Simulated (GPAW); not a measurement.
# Geometry or basis: what sets the conductance of a Cu chain with CO on top of one atom

Aim: the conductance of a Cu chain with CO on top of one atom after relaxation, and whether geometry, basis or functional moves it most.

Calculated with GPAW 26.7.0; GPAW LCAO, PAW setups; relaxation of the junction within the symmetry of its start, lead ends held, in the first sound run; inputs show where later runs differ.

### Step 1. Starting point

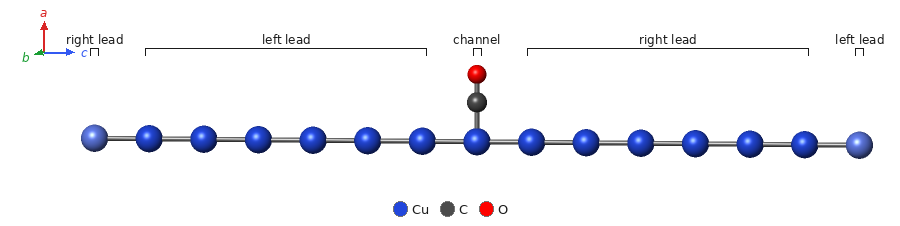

Start, viewed from the side, with the c axis across the page; copper blue, carbon dark grey, oxygen red. Some periodic images of atoms are drawn too.

The cell holds 15 atoms: 13 Cu, 1 C and 1 O. Cell: a = 9.000 Å, b = 9.000 Å, c = 29.900 Å, α = 90.0°, β = 90.0°, γ = 90.0°. Regions: left lead, 6 atoms (6 Cu); channel, 3 atoms (1 Cu, 1 C and 1 O); right lead, 6 atoms (6 Cu). Vacuum lies along a and b. The structure is stacked along c, and the current runs across the ab planes.

As a file:

```cif
data_structure
_symmetry_space_group_name_H-M 'P 1'
_symmetry_Int_Tables_number 1
_cell_length_a 9.0000
_cell_length_b 9.0000
_cell_length_c 29.9000
_cell_angle_alpha 90.000
_cell_angle_beta 90.000
_cell_angle_gamma 90.000
_cell_volume 2421.90
loop_
_atom_site_label
_atom_site_type_symbol
_atom_site_fract_x
_atom_site_fract_y
_atom_site_fract_z
_atom_site_occupancy
Cu1 Cu 0.50000 0.50000 0.03846 1
Cu2 Cu 0.50000 0.50000 0.11538 1
Cu3 Cu 0.50000 0.50000 0.19231 1
Cu4 Cu 0.50000 0.50000 0.26923 1
Cu5 Cu 0.50000 0.50000 0.34615 1
Cu6 Cu 0.50000 0.50000 0.42308 1
Cu7 Cu 0.50000 0.50000 0.50000 1
C8 C 0.68128 0.50000 0.50000 1
O9 O 0.81017 0.50000 0.50000 1
Cu10 Cu 0.50000 0.50000 0.57692 1
Cu11 Cu 0.50000 0.50000 0.65385 1
Cu12 Cu 0.50000 0.50000 0.73077 1
Cu13 Cu 0.50000 0.50000 0.80769 1
Cu14 Cu 0.50000 0.50000 0.88462 1
Cu15 Cu 0.50000 0.50000 0.96154 1
```

### Step 2. Relaxation

Transmission follows bond lengths closely, so the atoms between the held lead ends are relaxed first, within whatever symmetry the start has.

Contents of run.py:

```python
import json
from ase import Atoms
from ase.constraints import FixAtoms
from ase.optimize import BFGS
from gpaw import GPAW, FermiDirac

device = Atoms(
    ['Cu', 'Cu', 'Cu', 'Cu', 'Cu', 'Cu', 'Cu', 'C', 'O', 'Cu', 'Cu', 'Cu', 'Cu', 'Cu', 'Cu'],
    positions=[
        [4.50000, 4.50000, 1.15000],
        [4.50000, 4.50000, 3.45000],
        [4.50000, 4.50000, 5.75000],
        [4.50000, 4.50000, 8.05000],
        [4.50000, 4.50000, 10.35000],
        [4.50000, 4.50000, 12.65000],
        [4.50000, 4.50000, 14.95000],
        [6.13150, 4.50000, 14.95000],
        [7.29150, 4.50000, 14.95000],
        [4.50000, 4.50000, 17.25000],
        [4.50000, 4.50000, 19.55000],
        [4.50000, 4.50000, 21.85000],
        [4.50000, 4.50000, 24.15000],
        [4.50000, 4.50000, 26.45000],
        [4.50000, 4.50000, 28.75000]],
    cell=[[9.0, 0.0, 0.0], [0.0, 9.0, 0.0], [0.0, 0.0, 29.9]],
    pbc=True)

device.set_constraint(FixAtoms([0, 1, 2, 3, 4, 10, 11, 12, 13, 14]))
device.calc = GPAW(mode='lcao', basis='dzp', xc='PBE', h=0.18,
                   kpts={'size': (1, 1, 3), 'gamma': True},
                   symmetry={'tolerance': 1e-3, 'extra_ids': [1, 1, 1, 1, 1, 0, 0, 0, 0, 0, 1, 1, 1, 1, 1]},
                   occupations=FermiDirac(0.1), maxiter=250,
                   mixer=dict(beta=0.1, nmaxold=8, weight=100.0),
                   convergence=dict(density=0.0001), txt='relax.txt')
path = []
opt = BFGS(device, maxstep=0.15)
opt.attach(lambda: path.append((device.get_potential_energy(), device.positions.tolist(), device.get_forces().tolist())))
relaxed = bool(opt.run(fmax=0.05, steps=50))
json.dump(dict(relaxed=relaxed, path=path, positions=device.positions.tolist(), moments=device.get_magnetic_moments().tolist(),
               forces=device.get_forces(apply_constraint=False).tolist()), open('result.json', 'w'))
```

Run with:

```bash
$ OMP_NUM_THREADS=1 OPENBLAS_NUM_THREADS=1 python run.py
```

Log:

```text
Step          Energy          fmax
BFGS:    0      -29.422301        4.827747
BFGS:    1      -29.718559        3.510782
BFGS:    2      -29.720681        4.437993
BFGS:    3      -29.846010        1.089507
BFGS:    4      -29.853993        0.207531
BFGS:    5      -29.856287        0.226593
BFGS:    6      -29.863108        0.450344
BFGS:    7      -29.867919        0.440198
BFGS:    8      -29.726286        2.895706
BFGS:    9      -29.942954        0.413367
BFGS:   10      -29.966286        0.304994
BFGS:   11      -30.009021        0.957677
BFGS:   12      -30.036145        0.786032
BFGS:   13      -30.085713        0.357123
BFGS:   14      -30.089301        0.118094
BFGS:   15      -30.089827        0.117721
BFGS:   16      -30.090587        0.192853
BFGS:   17      -30.091462        0.106477
BFGS:   18      -30.091728        0.053534
BFGS:   19      -30.091730        0.206036
BFGS:   20      -30.092037        0.113523
BFGS:   21      -30.092178        0.099517
BFGS:   22      -30.092460        0.121033
BFGS:   23      -30.058776        0.916372
BFGS:   24      -30.095210        0.144613
BFGS:   25      -30.095932        0.048415
```

It took 10 min on 1 thread of Arm Neoverse V1, shared host; peak memory 1.3 GiB.

This run has no spin polarisation, although Cu can carry a moment.

Relaxation path (22 of 26):

```
step  energy less that of the first step (eV)  largest force (eV/Å)
   1                                   0.0000                4.8277
   2                                  -0.2915                3.5108
   3                                  -0.2903                4.4380
   5                                  -0.4232                0.2075
   6                                  -0.4260                0.2266
   7                                  -0.4330                0.4503
   8                                  -0.4384                0.4402
   9                                  -0.3069                2.8957
  11                                  -0.5460                0.3050
  12                                  -0.5949                0.9577
  13                                  -0.6236                0.7860
  14                                  -0.6759                0.3571
  15                                  -0.6784                0.1181
  16                                  -0.6791                0.1177
  18                                  -0.6809                0.1065
  19                                  -0.6811                0.0535
  20                                  -0.6808                0.2060
  21                                  -0.6813                0.1135
  22                                  -0.6816                0.0995
  24                                  -0.6458                0.9164
  25                                  -0.6843                0.1446
  26                                  -0.6852                0.0484
```

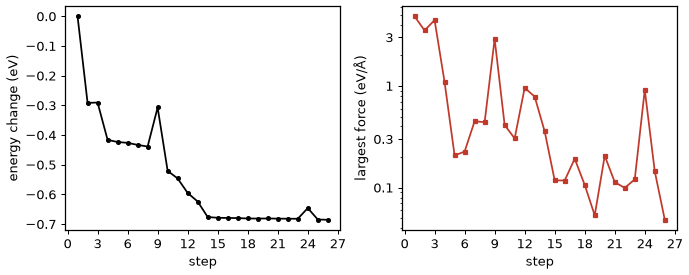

Energy and largest force along the relaxation.

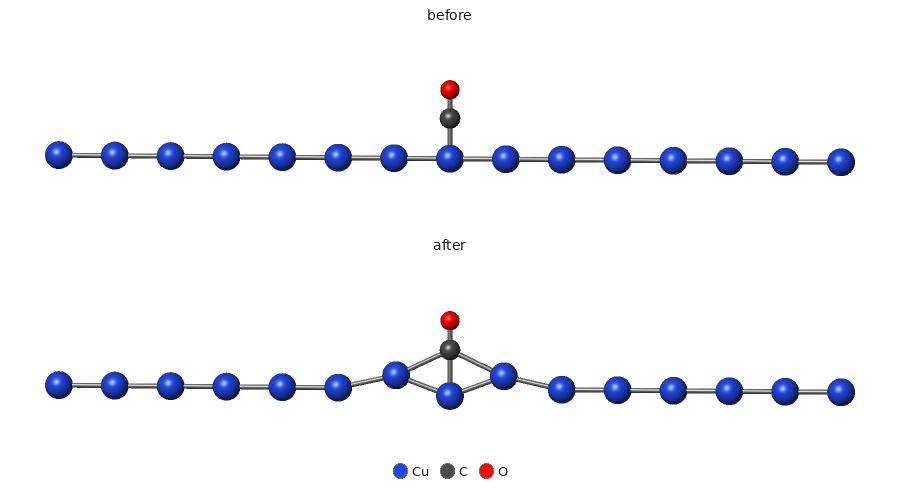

The structure before and after the relaxation, drawn at the same scale.

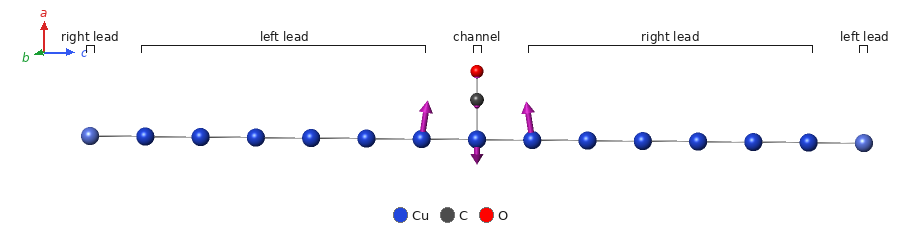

Displacements in the relaxation, exaggerated; the longest in the cell stands for 0.53 Å. Some periodic images of atoms are drawn too.

The atoms that moved most (Å):

```
atom      dx     dy      dz  length
Cu10   0.522  0.000  -0.082   0.528
 Cu6   0.522  0.000   0.082   0.528
 Cu7  -0.294  0.000   0.000   0.294
  C8  -0.063  0.000   0.000   0.063
  O9  -0.035  0.000   0.000   0.035
```

The relaxation lowered the energy of the cell by 0.685 eV (energies extrapolated to zero smearing; the optimiser's log prints free energies). The largest force left on a free atom is 0.048 eV/Å.

### Step 3. Double-zeta polarised basis

Localised orbitals split the wire into layers that couple to their neighbours alone, which is what the Green's function method needs; double zeta with polarisation is the usual level for numbers.

This step: GPAW LCAO, PAW setups; Landauer transmission from Green's functions with principal layers (ASE), zero bias (GPAW 26.7.0).

Contents of run.py:

```python
import json
import numpy as np
from ase import Atoms
from ase.transport.calculators import TransportCalculator
from gpaw import GPAW, FermiDirac
from gpaw.lcao.tools import get_lcao_hamiltonian
from scipy.linalg import eigh

# The junction with lead layers at both ends, along the third cell vector
device = Atoms(
    ['Cu', 'Cu', 'Cu', 'Cu', 'Cu', 'Cu', 'Cu', 'C', 'O', 'Cu', 'Cu', 'Cu', 'Cu', 'Cu', 'Cu'],
    positions=[
        [4.50000, 4.50000, 1.15000],
        [4.50000, 4.50000, 3.45000],
        [4.50000, 4.50000, 5.75000],
        [4.50000, 4.50000, 8.05000],
        [4.50000, 4.50000, 10.35000],
        [5.02182, 4.50000, 12.73223],
        [4.20638, 4.50000, 14.95000],
        [6.06828, 4.50000, 14.95000],
        [7.25603, 4.50000, 14.95000],
        [5.02182, 4.50000, 17.16777],
        [4.50000, 4.50000, 19.55000],
        [4.50000, 4.50000, 21.85000],
        [4.50000, 4.50000, 24.15000],
        [4.50000, 4.50000, 26.45000],
        [4.50000, 4.50000, 28.75000]],
    cell=[[9.0, 0.0, 0.0], [0.0, 9.0, 0.0], [0.0, 0.0, 29.9]],
    pbc=True)

# One principal layer of the lead: the first 3 atoms of the device
lead = Atoms(
    ['Cu', 'Cu', 'Cu'],
    positions=[
        [4.50000, 4.50000, 1.15000],
        [4.50000, 4.50000, 3.45000],
        [4.50000, 4.50000, 5.75000]],
    cell=[[9.0, 0.0, 0.0], [0.0, 9.0, 0.0], [0.0, 0.0, 6.9]],
    pbc=True)

settings = dict(mode='lcao', basis='dzp', xc='PBE', h=0.18,
                occupations=FermiDirac(0.1), maxiter=250,
                mixer=dict(beta=0.1, nmaxold=8, weight=100.0),
                convergence=dict(density=0.0001))
energies = np.arange(-2, 2 + 1e-9, 0.025)
eta = 0.0001
n1, n2 = 1, 1
# k and -k transmit alike, so half of the mesh across the current serves
mesh = [(i, j) for i in range(n1) for j in range(n2) if (i, j) <= (-i % n1, -j % n2)]
weights = np.array([1 if (i, j) == (-i % n1, -j % n2) else 2 for i, j in mesh]) / (n1 * n2)

# [... helper functions left out ...]
fermi_lead = ground_state(lead, (1, 1, 16), 'lead.txt')
fermi_device = ground_state(device, (1, 1, 3), 'device.txt')
# [... loop over the mesh left out, but for ...]
        # Shift the lead onto the potential of the device's first layer
        shift = ((H[:, 0, 0] - H0[:, 0, 0]) / S0[0, 0]).real.mean()
# [...]
kT = 8.617333e-5 * 300
bias = [0.1, 0.2, 0.5, 1.0, 1.5, 2.0]
# [... integrals and printing left out ...]
```

Log:

```text
basis functions: device 221, principal layer 45
Fermi level: lead -3.6823 eV, device -3.4248 eV; lead shifted by -0.0080 eV
largest coupling past the next layer 4.59e-05 eV, largest misfit of the first layer 0.013 eV
  E-E_F (eV)   T (one spin)  [channel counts left out]
    -2.000    2.0576e-01
    -1.975    2.0534e-01
    -1.950    2.0342e-01
    -1.925    2.0001e-01
    -1.900    1.9531e-01
    -1.875    1.9003e-01
    -1.850    1.8603e-01
    -1.825    1.8915e-01
    -1.800    2.2533e-01
    -1.775    6.2645e-01
    -1.750    1.9568e-02
    -1.725    9.5249e-02
    -1.700    1.7855e-01
    -1.675    3.6478e-01
    -1.650    7.6930e-01
    -1.625    1.4175e+00
[...]
1.825    3.8799e-01
     1.850    3.8234e-01
     1.875    3.7654e-01
     1.900    3.7061e-01
     1.925    3.6456e-01
     1.950    3.5842e-01
     1.975    3.5218e-01
     2.000    3.4586e-01
conductance at 300 K: 0.75659 G0 a cell; thermopower 5.775 uV/K
current from the zero-bias T(E) at 0.1 V: 5.8585 uA
current from the zero-bias T(E) at 0.2 V: 11.696 uA
current from the zero-bias T(E) at 0.5 V: 28.767 uA
current from the zero-bias T(E) at 1.0 V: 51.882 uA
current from the zero-bias T(E) at 1.5 V: 67.975 uA
current from the zero-bias T(E) at 2.0 V: 87.312 uA
```

Wall time 75 s (1 thread); peak memory 1.4 GiB.

This step gave:

| Property | Result |
| --- | --- |
| conductance | 0.7566 G₀ |
| largest coupling past the next principal layer | 4.59e-5 eV |
| largest misfit of the first principal layer | 0.01306 eV |
| shift that aligns the lead | -0.007971 eV |
| basis functions of the junction | 221 |
| basis functions of a principal layer | 45 |
| transmission at the Fermi level (one spin) | 0.7579 |

One spin. Table of transmission, zone mean by energy, zero at the Fermi level:

```
energy (eV)  transmission, zone mean
     -2.000                    0.206
     -1.800                    0.225
     -1.775                    0.626
     -1.600                     1.94
     -1.575                     2.04
     -1.400                    0.922
     -1.250                     1.50
     -1.200                     1.03
     -1.000                    0.840
     -0.800                    0.797
     -0.600                    0.782
     -0.400                    0.844
     -0.250                    0.889
     -0.200                    0.861
      0.000                    0.758
      0.200                    0.602
      0.400                    0.306
      0.600                   0.0139
      0.800                    0.103
      1.000                    0.304
      1.200                    0.411
      1.400                    0.442
      1.600                    0.429
      1.800                    0.393
      2.000                    0.346
```

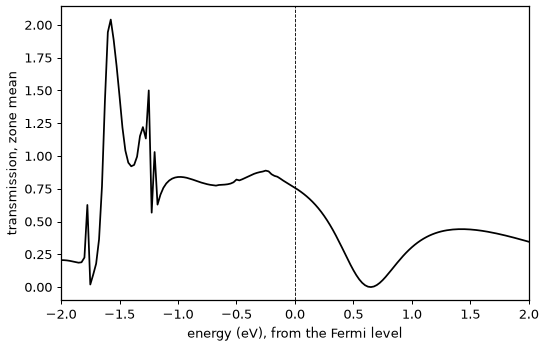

Transmission, zone mean against energy.

Not self-consistent under bias; the bias window is split evenly. The current through one cell, from the zero-bias transmission by bias:

```
bias (V)  current through one cell, from the zero-bias transmission (μA)
   0.100                                                            5.86
   0.200                                                            11.7
   0.500                                                            28.8
   1.000                                                            51.9
   1.500                                                            68.0
   2.000                                                            87.3
```

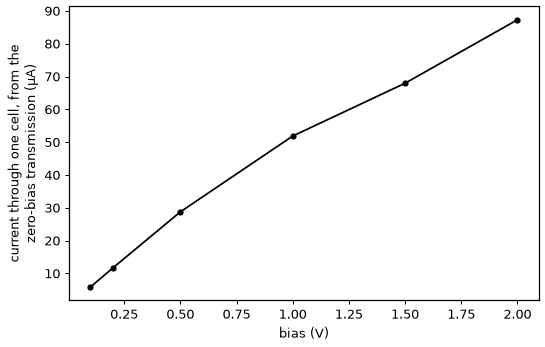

Current through one cell, from the zero-bias transmission, plotted against bias.

Transmission of the three most open eigenchannels against energy, zero at the Fermi level:

```
energy (eV)  channel 1  channel 2  channel 3
     -2.000      0.206          0          0
     -1.800      0.225    3.8e-12          0
     -1.600      0.966      0.902     0.0761
     -1.400      0.551      0.205      0.166
     -1.200      0.701      0.322    0.00363
     -1.000      0.822     0.0112    0.00620
     -0.800      0.786    0.00607    0.00429
     -0.600      0.770    0.00591    0.00529
     -0.400      0.832    0.00820    0.00348
     -0.200      0.853    0.00554    0.00231
      0.000      0.758          0          0
      0.200      0.602          0          0
      0.400      0.306          0          0
      0.600     0.0139          0          0
      0.800      0.103          0          0
      1.000      0.304          0          0
      1.200      0.411          0          0
      1.400      0.442          0          0
      1.600      0.429          0          0
      1.800      0.393          0          0
      2.000      0.346          0          0
```

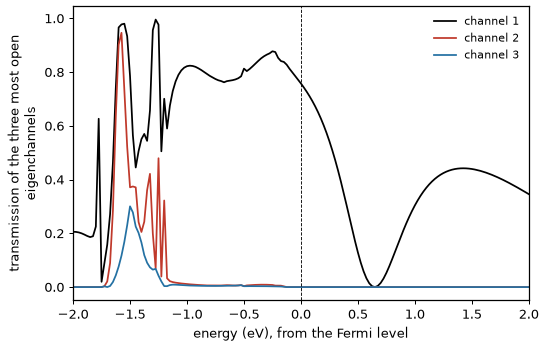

Transmission of the three most open eigenchannels against energy.

Couplings past the next layer reach 4.6e-5 eV, small enough to drop; the matrix elements of the cell's first layer differ from the bulk lead's by up to 0.013 eV. That layer keeps its own values in the calculation, and only beyond it is the lead taken as perfect. The Fermi levels of lead and junction count from different zeros of potential, one for each periodic cell; with both set to zero, the small remaining shift is what aligns them. By hand: G = 0.7566 × 77.48 μS = 58.6 μS, a resistance of 17.1 kΩ; at 0.1 V a linear junction would pass 5.86 μA, and the integral over the bias window gives 5.86 μA.

### Step 4. GPAW, szp: basis = "szp(dzp)"

One radial function a shell plus polarisation makes the matrices smaller; the question is what that costs.

run.py, as its differences from that of step 3:

```diff
@@ -40,3 +40,3 @@
 
-settings = dict(mode='lcao', basis='dzp', xc='PBE', h=0.18,
+settings = dict(mode='lcao', basis='szp(dzp)', xc='PBE', h=0.18,
                 occupations=FermiDirac(0.1), maxiter=250,
```

Log:

```text
basis functions: device 135, principal layer 27
Fermi level: lead -3.7196 eV, device -3.4560 eV; lead shifted by -0.0108 eV
largest coupling past the next layer 4.61e-05 eV, largest misfit of the first layer 0.014 eV
  E-E_F (eV)   T (one spin)  [channel counts left out]
    -2.000    3.1946e-01
    -1.975    3.2457e-01
    -1.950    3.2857e-01
    -1.925    3.3142e-01
    -1.900    3.3316e-01
    -1.875    3.3400e-01
    -1.850    3.3461e-01
    -1.825    3.3663e-01
    -1.800    3.4455e-01
    -1.775    3.7349e-01
    -1.750    5.2165e-01
    -1.725    9.9805e-01
    -1.700    5.8791e-01
    -1.675    4.3885e-01
    -1.650    4.3553e-01
    -1.625    5.2331e-01
[...]
1.825    2.4741e-01
     1.850    2.4313e-01
     1.875    2.3868e-01
     1.900    2.3408e-01
     1.925    2.2935e-01
     1.950    2.2450e-01
     1.975    2.1954e-01
     2.000    2.1450e-01
conductance at 300 K: 0.86266 G0 a cell; thermopower 3.01 uV/K
current from the zero-bias T(E) at 0.1 V: 6.6839 uA
current from the zero-bias T(E) at 0.2 V: 13.368 uA
current from the zero-bias T(E) at 0.5 V: 33.205 uA
current from the zero-bias T(E) at 1.0 V: 62.272 uA
current from the zero-bias T(E) at 1.5 V: 82.131 uA
current from the zero-bias T(E) at 2.0 V: 98.754 uA
```

Wall time 67 s (1 thread); peak memory 1.4 GiB.

This step gave:

- conductance: 0.8627 G₀
- largest coupling past the next principal layer: 4.61e-5 eV
- largest misfit of the first principal layer: 0.01371 eV
- shift that aligns the lead: -0.01082 eV
- basis functions of the junction: 135
- basis functions of a principal layer: 27
- transmission at the Fermi level (one spin): 0.8628

One spin. The transmission, zone mean by energy, zero at the Fermi level:

```
energy (eV)  transmission, zone mean
     -2.000                    0.319
     -1.800                    0.345
     -1.725                    0.998
     -1.600                    0.740
     -1.525                     1.80
     -1.400                     1.12
     -1.200                     1.11
     -1.175                     1.25
     -1.000                    0.798
     -0.800                    0.826
     -0.600                    0.847
     -0.400                    0.904
     -0.225                    0.948
     -0.200                    0.925
      0.000                    0.863
      0.200                    0.775
      0.400                    0.574
      0.600                    0.203
      0.800                   9.8e-5
      1.000                    0.109
      1.200                    0.223
      1.400                    0.272
      1.500                    0.278
      1.600                    0.275
      1.800                    0.252
      2.000                    0.214
```

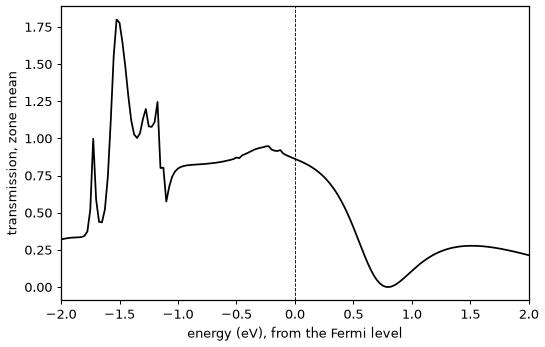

Transmission, zone mean against energy.

Not self-consistent under bias; the bias window is split evenly. The current through one cell, from the zero-bias transmission by bias:

```
bias (V)  current through one cell, from the zero-bias transmission (μA)
   0.100                                                            6.68
   0.200                                                            13.4
   0.500                                                            33.2
   1.000                                                            62.3
   1.500                                                            82.1
   2.000                                                            98.8
```

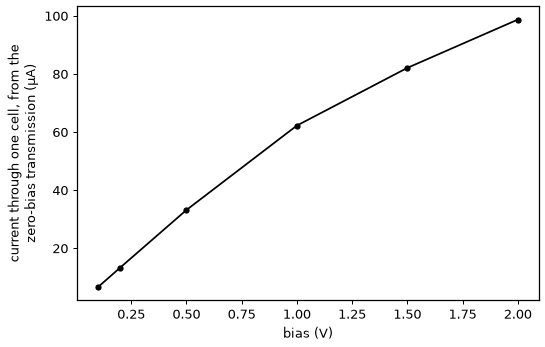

Current through one cell, from the zero-bias transmission against bias.

Table of transmission of the three most open eigenchannels by energy, zero at the Fermi level:

```
energy (eV)  channel 1  channel 2  channel 3
     -2.000      0.319          0          0
     -1.800      0.345    1.0e-12          0
     -1.600      0.618      0.119    0.00266
     -1.400      0.465      0.376      0.281
     -1.200      0.976     0.0744     0.0568
     -1.000      0.780     0.0109    0.00643
     -0.800      0.816    0.00616    0.00414
     -0.600      0.835    0.00682    0.00428
     -0.400      0.893    0.00648    0.00468
     -0.200      0.918    0.00391    0.00371
      0.000      0.863          0          0
      0.200      0.775          0          0
      0.400      0.574          0          0
      0.600      0.203          0          0
      0.800     9.8e-5          0          0
      1.000      0.109          0          0
      1.200      0.223          0          0
      1.400      0.272          0          0
      1.600      0.275          0          0
      1.800      0.252          0          0
      2.000      0.214          0          0
```

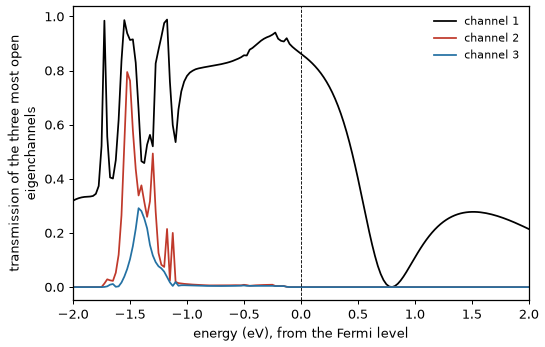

Transmission of the three most open eigenchannels, plotted against energy.

The conductance, 0.863 G₀, lies 14 % above that of the dzp run.

(Part 1 of 2 ends here.)

[Logs are printed without paths, hosts, clocks, repeated set-up lines and the standing remarks that a program may print on its own settings, such as how far it seeks lower states.]

[Hosts, paths, dates, database ids (printed as entryN), source tags and the programs' standing remarks are cut or masked in the printed files.]
